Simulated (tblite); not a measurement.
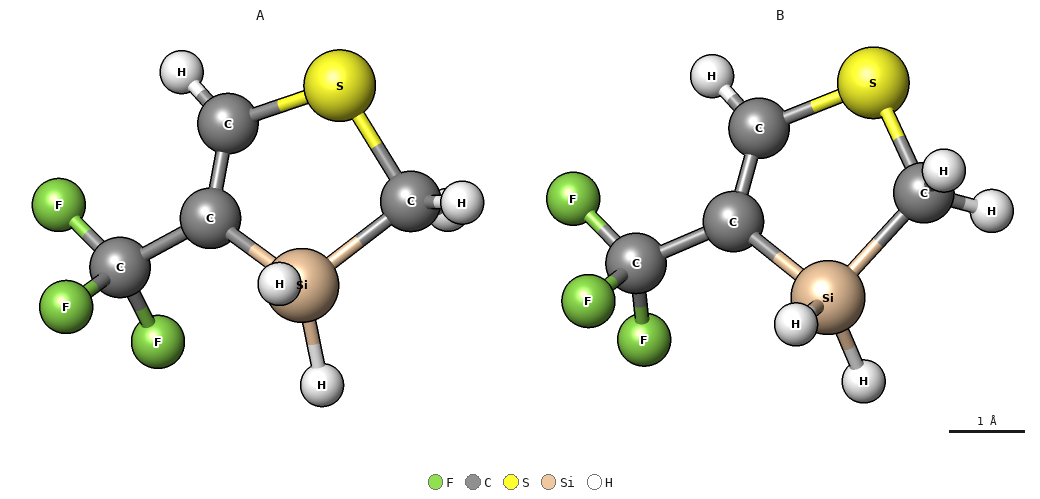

Two geometries of C$_{4}$H$_{5}$F$_{3}$SSi, drawn at one scale. One is the start of a relaxation, the other its converged end. The picture is a ball-and-stick view, seen at a tilt.

All numbers below come from tblite, GFN2-xTB geometry optimisation, gas phase. 

Which geometry has the lower energy?

Structure B is the relaxed one. An H atom moves most after the best rigid fit: 0.73 Å. By element the largest moves are H 0.73 Å, S 0.60 Å, F 0.47 Å, C 0.26 Å, Si 0.22 Å. Near-neighbour distances that change, for instance: C–S 1.786 → 1.719 Å, C–Si 1.823 → 1.875 Å, C–Si 1.871 → 1.921 Å, C–F 1.400 → 1.352 Å. Bond angles that change, for instance: S–C–Si 96.4° → 109.7°, C–C–S 112.6° → 120.7°, F–C–C 104.1° → 112.1°. Among other motions, torsion angles change about C–Si by about 35°, C–S by about 35°, C–Si by about 25°. The energy falls by 17.3 kcal/mol in 63 geometry steps.

The GFN2-xTB geometry optimisation behind this (14 atoms in its input) took 0.79 s (wall time) on one thread of Arm Neoverse N1, with a peak memory of 0.18 GiB. The host was shared, so the time is rough.
